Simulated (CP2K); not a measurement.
# DFTB2-UFF run of NO+ (nitrosonium)

Aim: the energy change on altering one bond length of NO+ (nitrosonium) at DFTB2-UFF, from 2 runs. 

The results are computed with CP2K 2026.2.

12 further runs of the same task are left out: 10 that didn't finish, 2 set aside as unsound or not needed.

## Step 1: The structure to begin with

NO+: 2 atoms, total charge +1, spin state singlet. SMILES: `N#[O+]`. Geometry: the measured bond length.

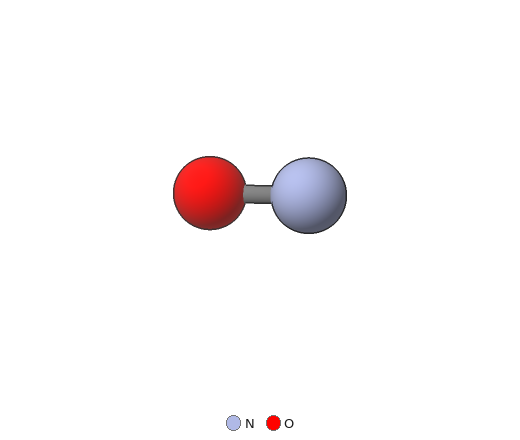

Viewed from a chosen angle; nitrogen light blue, oxygen red.

## Step 2: A single-point energy at DFTB2-UFF

The input, run.inp:

```
&GLOBAL
   PROJECT_NAME run
   RUN_TYPE ENERGY
   PRINT_LEVEL MEDIUM
&END

&FORCE_EVAL
   METHOD QS
   &DFT
      CHARGE 1
      MULTIPLICITY 1
      &QS
         METHOD DFTB
         EPS_DEFAULT 1.0E-10
         &DFTB
            SELF_CONSISTENT T
            DISPERSION T
            &PARAMETER
               PARAM_FILE_PATH DFTB/scc
               PARAM_FILE_NAME scc_parameter
               UFF_FORCE_FIELD uff_table
            &END
         &END
      &END
      &POISSON
         PERIODIC NONE
         POISSON_SOLVER ANALYTIC
      &END
      &SCF
         SCF_GUESS ATOMIC
         EPS_SCF 1.0E-07
         MAX_SCF 40
         &OT ON
            MINIMIZER CG
            PRECONDITIONER FULL_SINGLE_INVERSE
         &END
         &OUTER_SCF
            EPS_SCF 1.0E-07
            MAX_SCF 10
         &END
      &END
      &PRINT
         &MOMENTS
            PERIODIC F
            REFERENCE COM
            MAX_MOMENT 1
         &END
         &MO_CUBES
            NLUMO 3
            NHOMO -1
            WRITE_CUBE F
         &END
         &HIRSHFELD OFF
         &END
      &END
   &END
   &SUBSYS
      &CELL
         ABC [angstrom] 10 10 11.1
         PERIODIC NONE
      &END
      &COORD
         N      0.000000     0.000000     0.000000
         O      0.000000     0.000000     1.063220
      &END
      &TOPOLOGY
         &CENTER_COORDINATES
         &END
      &END
   &END
&END
```

Run with:

```bash
$ OMP_NUM_THREADS=1 cp2k.psmp run.inp > run.out
```

Standard output (excerpt; [...] marks lines left out):

```text
CP2K| version string:                                       CP2K version 2026.2
[...]
 GLOBAL| Method name                                                        CP2K
[...]
 GLOBAL| Run type                                                         ENERGY
[...]
                             - Atoms:                                          2
[...]
                             - Spherical basis functions:                      8
[...]
 Number of electrons:                                                         10
[...]
     1 OT CG       0.80E-01    0.0     0.53157831        -4.2031477612 -4.20E+00
[...]
    27 OT CG       0.35E-01    0.0     0.00000004        -5.3114722207  1.78E-15
  *** SCF run converged in    27 steps ***
[...]
 TB_DIPOLE| Moment [Debye]          0.00000000       0.00000000      -0.50674865
 TB_DIPOLE| Derivative [a.u.]       0.00000000       0.00000000       0.00000000
 *** WARNING in qs_scf_post_tb.F:608 :: Printing of MO cube files not ***
 *** implemented for TB methods.                                      ***
 ENERGY| Total FORCE_EVAL ( QS ) energy [hartree]             -5.311472220720844
[...]
```

It took 0.52 s on 1 thread of Arm Neoverse V1, shared host.

## Step 3: The distorted shape at the same level

The input, qs.inp:

```
&GLOBAL
    PROJECT_NAME qs
    RUN_TYPE ENERGY
    PRINT_LEVEL MEDIUM
&END

&FORCE_EVAL
    METHOD Quickstep
    &DFT
        CHARGE 1
        # Quickstep
        &QS
            METHOD DFTB
            EPS_DEFAULT 1.0E-10
            &DFTB
                SELF_CONSISTENT T
                DISPERSION T
                &PARAMETER
                    PARAM_FILE_PATH DFTB/scc
                    PARAM_FILE_NAME scc_parameter
                    UFF_FORCE_FIELD uff_table
                &END
            &END
        &END
        # isolated system
        &POISSON
            PERIODIC NONE
            POISSON_SOLVER ANALYTIC
        &END
        # self-consistent field
        &SCF
            SCF_GUESS ATOMIC
            EPS_SCF 1.0E-07
            MAX_SCF 40
            &OT
                MINIMIZER CG
                PRECONDITIONER FULL_SINGLE_INVERSE
            &END
            &OUTER_SCF
                EPS_SCF 1.0E-07
                MAX_SCF 10
            &END
        &END
        # extra output
        &PRINT
            &MOMENTS
                PERIODIC F
                REFERENCE COM
                MAX_MOMENT 1
            &END
            &MO_CUBES
                NLUMO 3
                NHOMO -1
                WRITE_CUBE F
            &END
            &HIRSHFELD OFF
            &END
        &END
    &END
    &SUBSYS
        # box in angstrom
        &CELL
            ABC 10 10 11.2
            PERIODIC NONE
        &END
        &COORD
            N      0.000000     0.000000    -0.159480
            O      0.000000     0.000000     1.063220
        &END
        &TOPOLOGY
            &CENTER_COORDINATES
            &END
        &END
    &END
&END
```

Run with:

```bash
$ OMP_NUM_THREADS=1 cp2k.psmp -i qs.inp -o qs.out
```

Standard output (excerpt; [...] marks lines left out):

```text
CP2K| version string:                                       CP2K version 2026.2
[...]
 GLOBAL| Method name                                                        CP2K
[...]
 GLOBAL| Run type                                                         ENERGY
[...]
                             - Atoms:                                          2
[...]
                             - Spherical basis functions:                      8
[...]
 Number of electrons:                                                         10
[...]
     1 OT CG       0.80E-01    0.0     0.50906435        -4.2652876696 -4.27E+00
[...]
    25 OT CG       0.38E-01    0.0     0.00000003        -5.2340273445 -3.20E-14
  *** SCF run converged in    25 steps ***
[...]
 TB_DIPOLE| Moment [Debye]          0.00000000       0.00000000      -0.92081432
 TB_DIPOLE| Derivative [a.u.]       0.00000000       0.00000000       0.00000000
 *** WARNING in qs_scf_post_tb.F:608 :: Printing of MO cube files not ***
 *** implemented for TB methods.                                      ***
 ENERGY| Total FORCE_EVAL ( QS ) energy [hartree]             -5.234027344461734
[...]
```

Wall time 0.5 s (1 thread of Arm Neoverse V1, shared host).

## Step 4: Outcome

Level: DFTB2-UFF.

```
                                                         quantity        value
                                        first shape: total energy  -5.31147 Eh
                                   first shape: dispersion energy  4.23 kJ/mol
                                    distorted shape: total energy  -5.23403 Eh
                               distorted shape: dispersion energy  4.20 kJ/mol
energy change with the N1–O2 bond stretched from 1.063 to 1.223 Å     2.107 eV
```

With the N1–O2 bond stretched from 1.063 to 1.223 Å the energy rises by 2.11 eV (203 kJ/mol). The first shape isn't relaxed at this level, so the change isn't measured from a minimum.
